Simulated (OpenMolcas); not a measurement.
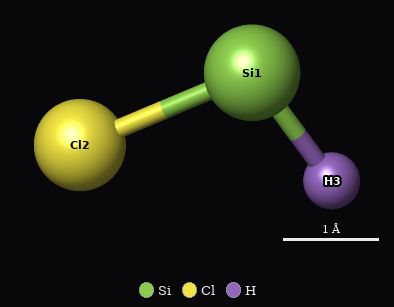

Figure 1. The input geometry (ball-and-stick view, seen at a tilt; atoms are numbered from 1 in the order of the input). Bond lengths as drawn: Cl–Si 2.08 Å and H–Si 1.53 Å.

Excited-state calculation, with input and output: SiHCl (part 1 of 4)

- system: SiHCl, SMILES [SiH]Cl
- method: CASPT2/ANO-RCC-VDZP, DKH2 (OpenMolcas 26.06)

Some settings of this run were made unusual or wrong on purpose. The geometry comes from this level: PBE0-D4/def2-TZVP.

Input
```
>>> EXPORT MOLCAS_PRINT=2
&GATEWAY
XBAS
Si.ANO-RCC-VDZP
Cl.ANO-RCC-VDZP
H.ANO-RCC-VDZP
End of Basis
ZMAT
Si1
Cl2 1 2.077189
H3 1 1.52916 2 94.70332
End of ZMAT
&SEWARD
Relativistic = R02E00
&RASSCF
FileOrb = $CurrDir/step2.RasOrb
Spin = 1
Nactel = 8 0 0
Inactive = 12
Ras2 = 7
CIRoot = 5 5 1
OrbListing = Nothing
OrbAppear = Compact
&CASPT2
Multistate = all
Shift = 5
```

Run as:
```bash
export MOLCAS_MEM=1860
pymolcas step18.input > step18.log
```

The program's output
```
--- Start Module: gateway ---

                                              &GATEWAY

                       available to each process: 1.9 GB of memory, 1 thread

++    Symmetry information:
      ---------------------

                    Character Table for C1

                             E
                    a        1  x, y, xy, Rz, z, xz, Ry, yz, Rx, I
--

++    Basis set information:
      ----------------------

      Basis set label: SI.ANO-RCC...4S3P1D.

      Electronic valence basis set:
      ------------------
      Associated Effective Charge  14.000000 au
      Associated Actual Charge     14.000000 au
      Nuclear Model: Point charge

      Shell  nPrim  nBasis  Cartesian Spherical Contaminant
         s      17       4        X
         p      12       3        X
         d       5       1                 X

      Basis set label: CL.ANO-RCC...4S3P1D.

      Electronic valence basis set:
      ------------------
      Associated Effective Charge  17.000000 au
      Associated Actual Charge     17.000000 au
      Nuclear Model: Point charge

      Shell  nPrim  nBasis  Cartesian Spherical Contaminant
         s      17       4        X
         p      12       3        X
         d       5       1                 X

      Basis set label: H.ANO-RCC...2S1P.

      Electronic valence basis set:
      ------------------
      Associated Effective Charge   1.000000 au
      Associated Actual Charge      1.000000 au
      Nuclear Model: Point charge

      Shell  nPrim  nBasis  Cartesian Spherical Contaminant
         s       8       2        X
         p       4       1        X
--

++    Molecular structure info:
      -------------------------

                    ************************************************
                    **** Cartesian Coordinates / bohr, angstrom ****
                    ************************************************

     Center  Label                x              y              z                     x              y              z
        1      SI1              0.000000       0.000000       0.000000              0.000000       0.000000       0.000000
        2      CL2              0.000000       0.000000       3.925318              0.000000       0.000000       2.077189
        3      H3               2.879963       0.000000      -0.236944              1.524011       0.000000      -0.125385

                    ***************************************
                    *    InterNuclear Distances / bohr    *
                    ***************************************

               1 SI1           2 CL2           3 H3
    1 SI1      0.000000
    2 CL2      3.925318        0.000000
    3 H3       2.889694        5.061483        0.000000

                    *******************************************
                    *    InterNuclear Distances / angstrom    *
                    *******************************************

               1 SI1           2 CL2           3 H3
    1 SI1      0.000000
    2 CL2      2.077189        0.000000
    3 H3       1.529160        2.678422        0.000000
--

            Nuclear Potential Energy             68.83552877 au

--- Stop Module: gateway /rc=_RC_ALL_IS_WELL_ ---

--- Start Module: seward ---

                                              &SEWARD

                       available to each process: 1.9 GB of memory, 1 thread

               SEWARD will generate:
                  Multipole Moment integrals up to order  2
                  Kinetic Energy integrals
                  Nuclear Attraction integrals (point charge)
                  One-Electron Hamiltonian integrals
                  Velocity integrals
                  Relativistic Douglas-Kroll-Hess integrals:
                    - Parametrization         : EXP
                    - DKH order of Hamiltonian: 2
                    - DKH order of Properties : 0
                         - multipole moment operators
                         - electric potential operators
                         - contact operators
                  Orbital angular momentum around (  0.0454   0.0000   2.1426 )
                  Velocity quadrupole around (  0.0454   0.0000   2.1426 )
                  Atomic mean-field integrals
                  Two-Electron Repulsion integrals

                   Integrals are discarded if absolute value <: 1.00E-14
                   Integral cutoff threshold is set to       <: 1.00E-16

            Nuclear Potential Energy             68.83552877 au

      Basis set specifications :
      Symmetry species         a
      Basis functions           41

--- Stop Module: seward /rc=_RC_ALL_IS_WELL_ ---
--- Module seward spent 1 second ---

--- Start Module: rasscf ---

                                              &RASSCF

                       available to each process: 1.9 GB of memory, 1 thread

      Header of the ONEINT file:
      --------------------------

      OrdInt status: non-squared

      Cartesian coordinates in angstrom:
      -----------------------------------------------------
      No.  Label        X            Y            Z
      -----------------------------------------------------
       1   SI1        0.00000000   0.00000000   0.00000000
       2   CL2        0.00000000   0.00000000   2.07718900
       3   H3         1.52401076   0.00000000  -0.12538540
      -----------------------------------------------------
      Nuclear repulsion energy =   68.83552877

++    Wave function specifications:
      -----------------------------

      Number of closed shell electrons          24
      Number of electrons in active shells       8
      Max number of holes in RAS1 space          0
      Max nr of electrons in RAS3 space          0
      Number of inactive orbitals               12
      Number of active orbitals                  7
      Number of secondary orbitals              22
      Spin quantum number                      0.0
      State symmetry                             1
--

++    Orbital specifications:
      -----------------------

      Symmetry species                           1
                                                 a
      Frozen orbitals                            0
      Inactive orbitals                         12
      Active orbitals                            7
      RAS1 orbitals                              0
      RAS2 orbitals                              7
      RAS3 orbitals                              0
      Secondary orbitals                        22
      Deleted orbitals                           0
      Number of basis functions                 41
--

++    CI expansion specifications:
      ----------------------------

      Number of CSFs                           490
      Number of spin combinations              630
      Number of determinants                  1225
      Number of root(s) required                 5
      Root chosen for geometry opt.              5
      CI roots used                              1     2     3     4     5
      weights                                0.200 0.200 0.200 0.200 0.200
      highest root included in the CI            5
      max. size of the explicit Hamiltonian    200
--

++    Optimization specifications:
      ----------------------------

      RASSCF algorithm: Conventional
      Maximum number of macro iterations       200
      Maximum number of SX iterations          100
      Threshold for RASSCF energy            1.000E-08
      Threshold for max MO rotation          1.000E-01
      Threshold for max BLB element          1.000E-04
      Level shift parameter                  5.000E-01
      Make Quasi-Newton update
--

      The MO-coefficients are taken from the file:
      step2.RasOrb
      Title: RASSCF average (pseudo-natural) orbitals

      Total molecular charge    0.00

      ************************************************************************************************************************
      *                                            Wave function control section                                             *
      ************************************************************************************************************************

                                         RASSCF iterations: Energy and convergence statistics
                                         ----------------------------------------------------

          iter iter root      energy       change     param      element    value   shift minimum  type update hh:mm:ss
 Nr of preliminary CI iterations:   4
        1   1    4    0  -750.91971434    0.00E+00  -9.91E-05   16  41 1  1.89E-05   0.31   0.00    SX    NO    0:00:00
        2   1    4    0  -750.91971435   -6.38E-09   4.16E-05   16  20 1  7.34E-06   0.31   0.00    SX    NO    0:00:00
        3   1    3    0  -750.91971435   -1.26E-09   2.66E-05   16  20 1  4.09E-06   0.31   0.00    SX    NO    0:00:00
        4   5    4    0  -750.91971508   -7.27E-07*  6.64E-05   16  41 1 -1.77E-05   0.31   0.00    SX    NO    0:00:00
        5   1    4    0  -750.91971508   -2.36E-09  -4.95E-05   16  41 1 -3.81E-06   0.31   1.59    QN   YES    0:00:00
      Convergence after  5 iterations
        6   1    4    0  -750.91971508   -4.80E-10  -4.95E-05   16  41 1  1.58E-06   0.31   1.59    QN   YES    0:00:00

      ************************************************************************************************************************
                                                      Wave function printout:
                       occupation of active orbitals, and spin coupling of open shells (u,d: Spin up or down)
      ************************************************************************************************************************

      Note: transformation to natural orbitals
      has been made, which may change the order of the CSFs.

      printout of CI-coefficients larger than  0.05 for root  1
      energy=    -751.082496
      conf/sym  1111111     Coeff  Weight
             1  2222000  -0.96361 0.92854
             3  2220200   0.08233 0.00678
             4  222u0d0   0.06114 0.00374
             6  2220020   0.05889 0.00347
            10  2220002   0.05850 0.00342
            28  22ud002   0.05886 0.00346
            31  2u22d00  -0.14413 0.02077
            52  u22d200  -0.06579 0.00433

      printout of CI-coefficients larger than  0.05 for root  2
      energy=    -750.976413
      conf/sym  1111111     Coeff  Weight
             2  222ud00  -0.96078 0.92309
             5  2220ud0   0.11499 0.01322
            11  22u2d00  -0.07466 0.00557
            15  22uudd0  -0.05930 0.00352
            20  22udu0d   0.08237 0.00678
            21  22uud0d  -0.05071 0.00257
            32  2u2d200  -0.06630 0.00440
            54  u22dud0  -0.05019 0.00252
            60  u22du0d   0.09443 0.00892
            61  u22ud0d  -0.05057 0.00256
            77  2202u0d   0.05005 0.00250

      printout of CI-coefficients larger than  0.05 for root  3
      energy=    -750.854600
      conf/sym  1111111     Coeff  Weight
             1  2222000  -0.11549 0.01334
             3  2220200   0.22432 0.05032
             4  222u0d0   0.15419 0.02377
            13  22u20d0  -0.12064 0.01455
            31  2u22d00   0.90408 0.81737
            34  2u2dud0   0.05845 0.00342
            35  2u2udd0  -0.14053 0.01975
            38  2u20d20   0.05949 0.00354
            49  2u20d02   0.05126 0.00263
            92  2ud2ud0  -0.07045 0.00496
           131  2022200  -0.09474 0.00898
           191  2uu2dd0   0.09447 0.00892

      printout of CI-coefficients larger than  0.05 for root  4
      energy=    -750.846112
      conf/sym  1111111     Coeff  Weight
             2  222ud00   0.08403 0.00706
             8  2220u0d   0.09118 0.00831
            11  22u2d00  -0.95335 0.90888
            18  22u0d20  -0.06664 0.00444
            20  22udu0d   0.07119 0.00507
            29  22u0d02  -0.05943 0.00353
            32  2u2d200  -0.10357 0.01073
            51  u222d00   0.05119 0.00262
            54  u22dud0   0.09023 0.00814
            55  u22udd0  -0.05582 0.00312
            72  2202ud0   0.05793 0.00336
            77  2202u0d   0.05161 0.00266
           112  u2d2ud0  -0.06783 0.00460
           117  u2d2u0d   0.05478 0.00300
           206  u2u2dd0   0.05851 0.00342
           209  u2u2d0d  -0.05139 0.00264

      printout of CI-coefficients larger than  0.05 for root  5
      energy=    -750.838955
      conf/sym  1111111     Coeff  Weight
             1  2222000  -0.08862 0.00785
             3  2220200  -0.92606 0.85758
             4  222u0d0   0.15834 0.02507
            16  22u02d0  -0.07364 0.00542
            31  2u22d00   0.18724 0.03506
            71  2202200   0.12458 0.01552
            78  220u20d   0.07907 0.00625
           111  u2d2200   0.06366 0.00405
           113  u2du2d0   0.08949 0.00801
           118  u2du20d   0.06408 0.00411
           171  0222200   0.09605 0.00923

      Natural orbitals and occupation numbers for root  1
      sym 1:   1.987550   1.988313   1.978090   1.951629   0.042204   0.029577   0.022637

      Natural orbitals and occupation numbers for root  2
      sym 1:   1.979280   1.994309   1.955772   1.002929   1.004051   0.023085   0.040574

      Natural orbitals and occupation numbers for root  3
      sym 1:   1.982969   1.279879   1.965633   1.834699   0.831889   0.079068   0.025863

      Natural orbitals and occupation numbers for root  4
      sym 1:   1.964069   1.985503   1.035593   1.922895   1.011582   0.042001   0.038357

      Natural orbitals and occupation numbers for root  5
      sym 1:   1.971694   1.965605   1.908347   0.204604   1.877509   0.052074   0.020168

      ************************************************************************************************************************
      *                                                    Final results                                                     *
      ************************************************************************************************************************

++    Final optimization conditions:
      ------------------------------

      Average CI energy                            -750.91971508
      RASSCF energy for state  5                   -750.83895504
      Super-CI energy                                -0.00000000
      RASSCF energy change                            0.00000000
      Max change in MO coefficients               7.015E-05
      Max non-diagonal density matrix element    -4.946E-05
      Maximum BLB matrix element                  1.577E-06
      (orbital pair  16,  41 in symmetry   1)
      Norm of electronic gradient            8.161E-02
--

      Final state energy(ies):
      ------------------------

::    RASSCF root number  1 Total energy:   -751.08249625
::    RASSCF root number  2 Total energy:   -750.97641285
::    RASSCF root number  3 Total energy:   -750.85459956
::    RASSCF root number  4 Total energy:   -750.84611169
::    RASSCF root number  5 Total energy:   -750.83895504
      Von Neumann Entropy (Root   1) =  0.34809

      Mulliken population analysis for root number:  1
      -----------------------------------------------

++    Molecular charges:
      ------------------

      Mulliken charges per centre
      ---------------------------

                SI1     CL2     H3
      Total   13.6471 17.2504  1.1026

      N-E      0.3529 -0.2504 -0.1026

      Total electronic charge=   32.000000

      Total            charge=   -0.000000
--

      Expectation values of various properties for root number:  1
      -----------------------------------------------------------

++    Molecular properties:
      ---------------------

      Charge (e):
                      =   -0.0000
      Dipole Moment (debye):
      Origin of the operator (angstrom)=    0.0240    0.0000    1.1338
                   X=  4.1046E-01               Y= -6.9851E-09               Z= -1.0184E+00           Total=  1.0980E+00
      Quadrupole Moment (debye*angstrom):
      Origin of the operator (angstrom)=    0.0240    0.0000    1.1338
                  XX= -2.8810E+01              XY=  2.8090E-07              XZ= -1.1924E+00              YY= -2.4372E+01
                  YZ= -2.7685E-08              ZZ= -2.7007E+01
      In traceless form (debye*angstrom)
                  XX= -3.1206E+00              XY=  4.2135E-07              XZ= -1.7886E+00              YY=  3.5368E+00
                  YZ= -4.1528E-08              ZZ= -4.1628E-01
--

      LoProp population analysis for root number:  1
      -----------------------------------------------

++    LoProp analysis:
      ----------------

++    Static properties:
      ------------------

      LoProp Charges per center

                   SI1      CL2      H3
      Nuclear     14.0000  17.0000   1.0000
      Electronic -13.6338 -17.2515  -1.1147

      Total        0.3662  -0.2515  -0.1147
--

      Natural Bond Order analysis for root number:  1
```

Cost: the OpenMolcas run behind this (3 atoms in its input) took 4.2 s of wall time on one thread of Intel Xeon 6975P-C (Granite Rapids). The host was shared with other jobs, which can slow a run.
